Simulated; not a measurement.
# Geometry relaxation of GeNH7 (part 1 of 2)

GeNH7, computed with RHF/def2-SVP.

The input holds or restrains some coordinates. It belongs to a series of runs on one base structure; here: pulled along the bonds that form and break, towards end B. Figures and captions count atoms from 1; the log counts them from 0 in places.

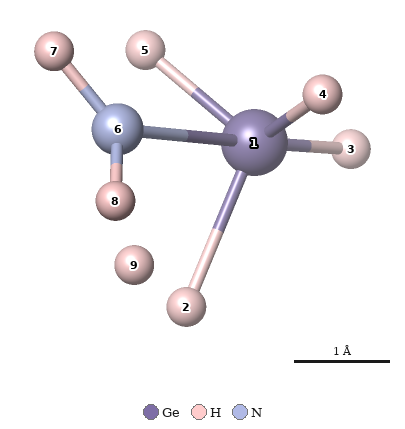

The structure as given in the input (ball-and-stick view, seen at a tilt; atoms are numbered from 1 in the order of the input). Sticks mark near contacts.

**Input file**
```yaml
crystal:
  periodic: [false, false, false]
  atoms:
    - { symbol: Ge, position_ang: [0.0, 0.0, 0.0] }
    - { symbol: H, position_ang: [0.0, 0.0, 1.9] }
    - { symbol: H, position_ang: [1.4616, 0.0, -0.5162] }
    - { symbol: H, position_ang: [-0.73, 1.2648, -0.5162] }
    - { symbol: H, position_ang: [-0.73, -1.2648, -0.5162] }
    - { symbol: "N", position_ang: [-2.0973, 0.0, 0.6969] }
    - { symbol: H, position_ang: [-2.8173, -0.6071, 0.2106] }
    - { symbol: H, position_ang: [-2.3831, 0.6071, 1.5174] }
    - { symbol: H, position_ang: [-1.0245, 0.0, 1.831] }
basis:
  gaussian: { orbitals: def2-SVP }
hamiltonian:
  xc: hf
relax:
  f_tol: 0.15
  max_steps: 25
  restrain:
    - { distance: [0, 5], at: 1.91, k: 30.0 }
    - { distance: [8, 1], at: 0.66, k: 30.0 }
    - { distance: [0, 1], at: 2.75, k: 30.0 }
    - { distance: [8, 5], at: 2.26, k: 30.0 }
```

Run as:
```bash
dft run input.yaml --threads 1 --pin off --max-ram 2048MiB --backend cpu --events-out ev --progress --plain --runs-dir out
```

**Log**
```
The last accepted step is kept in [file] (removed where the run ends without a failure and the disk answers)
Engine: dft, aarch64-unknown-linux-gnu
Functional definition: HF
  exchange = exact_x
  correlation = 0
893 factors; integrals over basis functions are off by at most 4.8e-4 eV
mean field evaluation 1: about -58047.7962 eV, gradient 3.6e1 eV
mean field evaluation 2: about -58047.8366 eV, gradient 3.6e1 eV
mean field evaluation 4: about -58051.0833 eV, gradient 2.6e0 eV
mean field evaluation 8: about -58051.1151 eV, gradient 1.5e-1 eV
mean field -58051.11526544 eV, -2133.3391375459 hartree, gradient 7.9e-6 eV, S^2 0.000000; 0 other end points of the search recorded, 0 dependent functions left out
the calculation of the forces begins
reference -58051.11526544 eV, -2133.3391375459 hartree; 23, 23 occupied and 58, 58 virtual orbitals, 893 factors
relax step   1: F+E_penalty+E_count = -58051.11526544 eV  Δ(F+E_penalty+E_count) = +0.000e0 eV  max|allowed force component| = 3.379e0 eV/Å  E_restraint = 21.53293262 eV  max|allowed force component, restraints' pulls added| = 2.565e1 eV/Å  Δτ_max = 0.0000 Å  (37 SCF iters, accepted)
  distance Ge 0 - N 5 = 2.2101 Å
  distance H 8 - H 1 = 1.0268 Å
  distance Ge 0 - H 1 = 1.9000 Å
  distance H 8 - N 5 = 1.5611 Å
these checks for a lower state are left out or cut short: starts, cluster_reference, orbital_swaps, neighbouring_geometries, increment
893 factors; integrals over basis functions are off by at most 3.8e-4 eV
mean field evaluation 16: about -58051.8620 eV, gradient 3.4e-1 eV
mean field -58051.86233544 eV, -2133.3665918619 hartree, gradient 1.8e-5 eV, S^2 0.000000; 0 other end points of the search recorded, 0 dependent functions left out
[... from here on the field's lines of each further geometry are left out, up to the last ...]
relax step   2: F+E_penalty+E_count = -58051.86233544 eV  Δ(F+E_penalty+E_count) = -7.471e-1 eV  max|allowed force component| = 2.873e0 eV/Å  E_restraint = 7.98949531 eV  max|allowed force component, restraints' pulls added| = 1.592e1 eV/Å  Δτ_max = 0.1968 Å  (41 SCF iters, accepted)
relax step   3: F+E_penalty+E_count = -58052.53853192 eV  Δ(F+E_penalty+E_count) = -6.762e-1 eV  max|allowed force component| = 3.313e0 eV/Å  E_restraint = 1.60778260 eV  max|allowed force component, restraints' pulls added| = 7.965e0 eV/Å  Δτ_max = 0.1946 Å  (35 SCF iters, accepted)
relax step   4: F+E_penalty+E_count = -58054.10180368 eV  Δ(F+E_penalty+E_count) = -1.563e0 eV  max|allowed force component| = 3.144e0 eV/Å  E_restraint = 0.03424880 eV  max|allowed force component, restraints' pulls added| = 2.618e0 eV/Å  Δτ_max = 0.1946 Å  (31 SCF iters, accepted)
relax step   5: F+E_penalty+E_count = -58055.04479404 eV  Δ(F+E_penalty+E_count) = -9.430e-1 eV  max|allowed force component| = 2.123e0 eV/Å  E_restraint = 0.03905115 eV  max|allowed force component, restraints' pulls added| = 1.146e0 eV/Å  Δτ_max = 0.1949 Å  (31 SCF iters, accepted)
relax step   6: F+E_penalty+E_count = -58055.62938211 eV  Δ(F+E_penalty+E_count) = -5.846e-1 eV  max|allowed force component| = 1.436e0 eV/Å  E_restraint = 0.06427344 eV  max|allowed force component, restraints' pulls added| = 9.001e-1 eV/Å  Δτ_max = 0.2000 Å  (30 SCF iters, accepted)
relax step   7: F+E_penalty+E_count = -58056.04611652 eV  Δ(F+E_penalty+E_count) = -4.167e-1 eV  max|allowed force component| = 1.138e0 eV/Å  E_restraint = 0.09150514 eV  max|allowed force component, restraints' pulls added| = 8.834e-1 eV/Å  Δτ_max = 0.1950 Å  (31 SCF iters, accepted)
relax step   8: F+E_penalty+E_count = -58056.26568827 eV  Δ(F+E_penalty+E_count) = -2.196e-1 eV  max|allowed force component| = 1.417e0 eV/Å  E_restraint = 0.08103750 eV  max|allowed force component, restraints' pulls added| = 3.196e-1 eV/Å  Δτ_max = 0.1997 Å  (30 SCF iters, accepted)
relax step   9: F+E_penalty+E_count = -58056.31954211 eV  Δ(F+E_penalty+E_count) = -5.385e-2 eV  max|allowed force component| = 1.543e0 eV/Å  E_restraint = 0.07562964 eV  max|allowed force component, restraints' pulls added| = 1.229e-1 eV/Å  Δτ_max = 0.2000 Å  (30 SCF iters, accepted)
relax step  10: F+E_penalty+E_count = -58056.27717685 eV  Δ(F+E_penalty+E_count) = +4.237e-2 eV  max|allowed force component| = 2.001e0 eV/Å  E_restraint = 0.32686859 eV  max|allowed force component, restraints' pulls added| = 5.640e0 eV/Å  Δτ_max = 0.1948 Å  (30 SCF iters, rejected (line search))
relax step  11: F+E_penalty+E_count = -58056.34730607 eV  Δ(F+E_penalty+E_count) = -2.776e-2 eV  max|allowed force component| = 1.147e0 eV/Å  E_restraint = 0.11682420 eV  max|allowed force component, restraints' pulls added| = 1.789e0 eV/Å  Δτ_max = 0.0950 Å  (31 SCF iters, rejected (line search))
relax step  12: F+E_penalty+E_count = -58056.33352627 eV  Δ(F+E_penalty+E_count) = -1.398e-2 eV  max|allowed force component| = 1.310e0 eV/Å  E_restraint = 0.08200760 eV  max|allowed force component, restraints' pulls added| = 4.707e-1 eV/Å  Δτ_max = 0.0465 Å  (31 SCF iters, accepted)
relax step  13: F+E_penalty+E_count = -58056.34103174 eV  Δ(F+E_penalty+E_count) = -7.505e-3 eV  max|allowed force component| = 1.358e0 eV/Å  E_restraint = 0.07798560 eV  max|allowed force component, restraints' pulls added| = 3.733e-1 eV/Å  Δτ_max = 0.1000 Å  (30 SCF iters, accepted)
relax step  14: F+E_penalty+E_count = -58056.33530913 eV  Δ(F+E_penalty+E_count) = +5.723e-3 eV  max|allowed force component| = 1.592e0 eV/Å  E_restraint = 0.06771627 eV  max|allowed force component, restraints' pulls added| = 4.518e-1 eV/Å  Δτ_max = 0.1472 Å  (30 SCF iters, accepted)
relax step  15: F+E_penalty+E_count = -58056.34050503 eV  Δ(F+E_penalty+E_count) = -5.196e-3 eV  max|allowed force component| = 1.571e0 eV/Å  E_restraint = 0.06536766 eV  max|allowed force component, restraints' pulls added| = 3.351e-2 eV/Å  Δτ_max = 0.0977 Å  (30 SCF iters, accepted)
relax step  16: F+E_penalty+E_count = -58056.36692180 eV  Δ(F+E_penalty+E_count) = -2.642e-2 eV  max|allowed force component| = 1.288e0 eV/Å  E_restraint = 0.09068979 eV  max|allowed force component, restraints' pulls added| = 6.084e-1 eV/Å  Δτ_max = 0.1952 Å  (30 SCF iters, accepted)
relax step  17: F+E_penalty+E_count = -58056.38893482 eV  Δ(F+E_penalty+E_count) = -2.201e-2 eV  max|allowed force component| = 1.186e0 eV/Å  E_restraint = 0.10994955 eV  max|allowed force component, restraints' pulls added| = 1.474e0 eV/Å  Δτ_max = 0.1577 Å  (31 SCF iters, accepted)
relax step  18: F+E_penalty+E_count = -58056.40094291 eV  Δ(F+E_penalty+E_count) = -1.201e-2 eV  max|allowed force component| = 1.296e0 eV/Å  E_restraint = 0.07586110 eV  max|allowed force component, restraints' pulls added| = 3.910e-1 eV/Å  Δτ_max = 0.2000 Å  (30 SCF iters, accepted)
relax step  19: F+E_penalty+E_count = -58056.43687368 eV  Δ(F+E_penalty+E_count) = -3.593e-2 eV  max|allowed force component| = 9.364e-1 eV/Å  E_restraint = 0.13292887 eV  max|allowed force component, restraints' pulls added| = 1.882e0 eV/Å  Δτ_max = 0.1904 Å  (30 SCF iters, rejected (line search))
relax step  20: F+E_penalty+E_count = -58056.41314077 eV  Δ(F+E_penalty+E_count) = -1.220e-2 eV  max|allowed force component| = 1.393e0 eV/Å  E_restraint = 0.06920036 eV  max|allowed force component, restraints' pulls added| = 1.795e-1 eV/Å  Δτ_max = 0.0952 Å  (31 SCF iters, accepted)
the calculation of the forces begins
reference -58056.42193083 eV, -2133.5341539020 hartree; 23, 23 occupied and 58, 58 virtual orbitals, 893 factors
relax step  21: F+E_penalty+E_count = -58056.42193083 eV  Δ(F+E_penalty+E_count) = -8.790e-3 eV  max|allowed force component| = 1.437e0 eV/Å  E_restraint = 0.06573354 eV  max|allowed force component, restraints' pulls added| = 5.474e-2 eV/Å  Δτ_max = 0.1000 Å  (31 SCF iters, accepted)
  distance Ge 0 - N 5 = 1.8733 Å
  distance H 8 - H 1 = 0.7109 Å
  distance Ge 0 - H 1 = 2.7634 Å
  distance H 8 - N 5 = 2.2764 Å
893 factors; integrals over basis functions are off by at most 3.7e-4 eV
mean field evaluation 160: about -58056.4202 eV, gradient 3.1e-1 eV
```

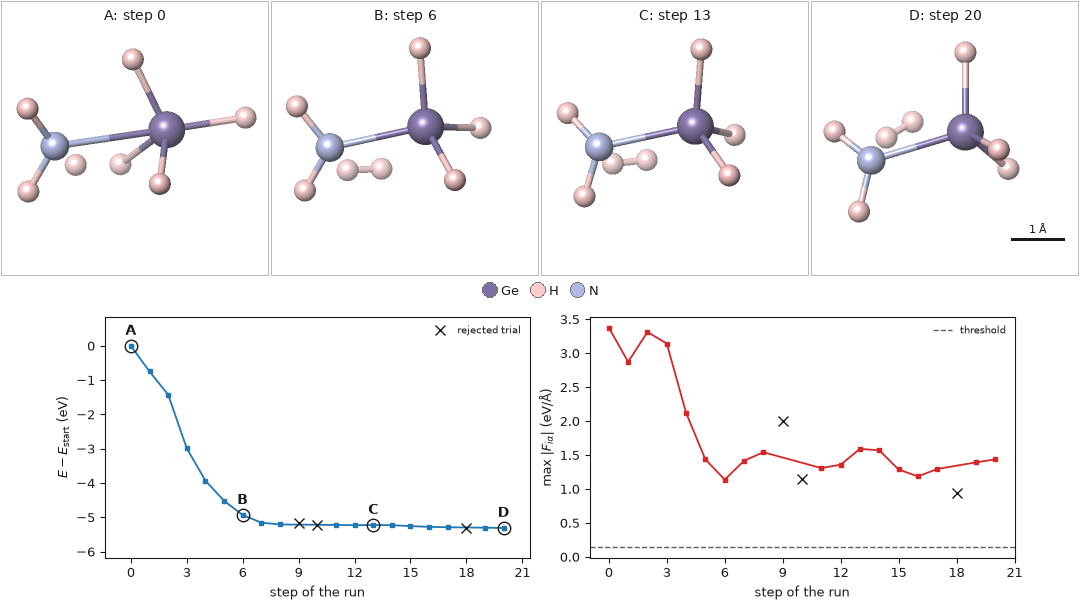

Frames of the restrained relaxation (ball-and-stick view, seen at a tilt) above the curves, on which the letters mark them (the first geometry is step 0 here and step 1 in the log).

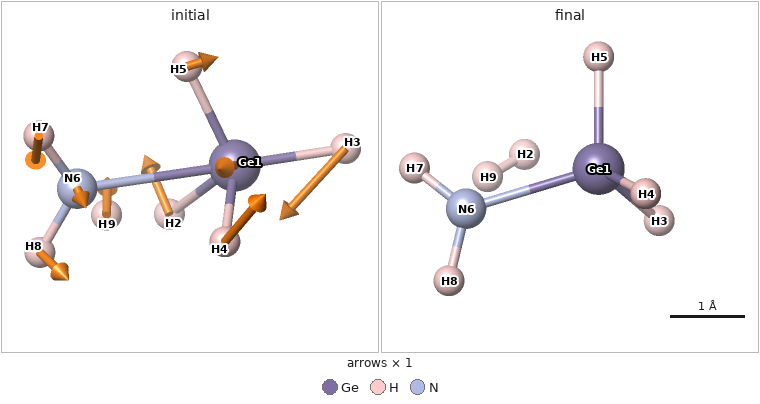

Before (left) and after (right) the restrained relaxation, at one scale (ball-and-stick view, seen at a tilt). The orange arrows give the displacements, at true length. The atom that moves furthest after the best rigid fit is H3 (1.34 Å). By element the largest moves are H 1.34 Å, Ge 0.64 Å, N 0.34 Å. Among the contacts that change: Ge1–H2 1.900 → 2.763 Å, Ge1–N6 2.210 → 1.873 Å, H2–H9 1.027 → 0.711 Å, N6–H7 1.060 → 1.000 Å. New bonds form: H2–H9 (1.03 → 0.71 Å). Among the angles that change: H3–Ge1–N6 178.9° → 113.6°, H4–Ge1–N6 70.0° → 108.0°, H5–Ge1–N6 70.0° → 106.8°. Over 20 geometry steps the energy falls by 5.307 eV. Largest force component: 3.4 eV/Å at the start, 1.4 eV/Å at the end. The line search rejected the trial steps at points 9, 10, 18 (counted from 0) and went back. (Atoms are counted from 1 in the order of the input.)

```
mean field -58056.42193083 eV, -2133.5341539020 hartree, gradient 1.3e-5 eV, S^2 0.000000; 1 other end points of the search recorded, 0 dependent functions left out
the calculation of the forces begins
reference -58056.42193083 eV, -2133.5341539020 hartree; 23, 23 occupied and 58, 58 virtual orbitals, 893 factors
Total energy: -58056.42193083 eV, -2133.5341539020 hartree
Atom 0 at    -0.508646     0.200115    -0.376975 Å, force    -0.981008     0.182063     0.208853 eV/Å
Atom 1 at    -0.005602    -0.934291     2.092167 Å, force     1.437004    -0.739444     0.313498 eV/Å
Atom 2 at     0.712327     0.749758     0.375919 Å, force    -0.023751     0.011103    -0.005520 eV/Å
Atom 3 at    -0.699795     1.042351    -1.647789 Å, force    -0.000126    -0.024508     0.018438 eV/Å
Atom 4 at    -0.286051    -1.271788    -0.741711 Å, force    -0.002440     0.034571     0.026378 eV/Å
Atom 5 at    -2.097407     0.279131     0.612450 Å, force     0.622442     0.184252    -0.883708 eV/Å
Atom 6 at    -2.414621    -0.528397     1.109031 Å, force    -0.009588     0.022908    -0.019734 eV/Å
Atom 7 at    -2.357656     1.127656     1.077043 Å, force     0.005782    -0.036298     0.002908 eV/Å
Atom 8 at    -0.663149    -0.664534     2.107164 Å, force    -1.048315     0.365353     0.338888 eV/Å
Dipole moment:     0.010940     0.005345     0.184123 e Å
```

**Trajectory as extended XYZ (Å, eV, eV/Å), 21 frames, from step=1 to step=21**
```
9
Properties=species:S:1:pos:R:3:forces:R:3 step=1 energy=-58051.11527
Ge    0.0000    0.0000    0.0000   -2.9219   0.4374  -1.0944
H     0.0000    0.0000    1.9000   -0.1963   0.2487  -0.5722
H     1.4616    0.0000   -0.5162    0.4160  -0.0241   1.0500
H    -0.7300    1.2648   -0.5162    1.6224   0.2835  -0.3363
H    -0.7300   -1.2648   -0.5162    1.3042  -0.2797  -0.1074
N    -2.0973    0.0000    0.6969   -0.3389   0.5195   3.3790
H    -2.8173   -0.6071    0.2106    1.1073   1.1119   2.0849
H    -2.3831    0.6071    1.5174   -1.2541  -0.6444  -2.2558
H    -1.0245    0.0000    1.8310    0.2613  -1.6528  -2.1478
9
Properties=species:S:1:pos:R:3:forces:R:3 step=2 energy=-58051.86233
Ge   -0.1016    0.0050   -0.1621   -2.8734   0.0629  -0.5305
H    -0.0518    0.0034    2.0898   -0.6780   0.1397   0.3023
H     1.4577   -0.0003   -0.5017   -0.4206  -0.0893   1.4824
H    -0.7193    1.2866   -0.5319    0.9601   1.4764  -1.1626
H    -0.7232   -1.2847   -0.5280    0.6991  -1.2813  -1.1611
N    -2.1118    0.0259    0.6144    0.1764   0.9370   2.3230
H    -2.8184   -0.6075    0.2249    0.4780   0.5120   0.8905
H    -2.3953    0.5944    1.4782   -0.2395  -1.3286  -2.3376
H    -0.8569   -0.0228    1.9238    1.8978  -0.4289   0.1937
9
Properties=species:S:1:pos:R:3:forces:R:3 step=3 energy=-58052.53853
Ge   -0.2252    0.0053   -0.2819   -1.2558   0.0523   0.5418
H    -0.0587    0.0004    2.2343    3.3135   0.1945   1.3078
H     1.4331   -0.0027   -0.4660   -1.3512  -0.1286   1.3138
H    -0.7108    1.3262   -0.5635    0.6370   2.2149  -1.6505
H    -0.7190   -1.3205   -0.5623    0.2221  -1.9555  -1.7739
N    -2.1184    0.0545    0.5244    0.4737   1.5766   2.7978
H    -2.8158   -0.6067    0.2244    0.2331  -0.3135   0.4779
H    -2.3863    0.5634    1.4365    0.2140  -1.3537  -2.6134
H    -0.7195   -0.0198    2.0616   -2.4864  -0.2870  -0.4014
```

Cost: the run behind this (9 atoms in its input) took 26 s of wall time on one thread of Arm Neoverse V2, with a peak memory of 0.15 GiB. The host was shared, and the program was a development build.
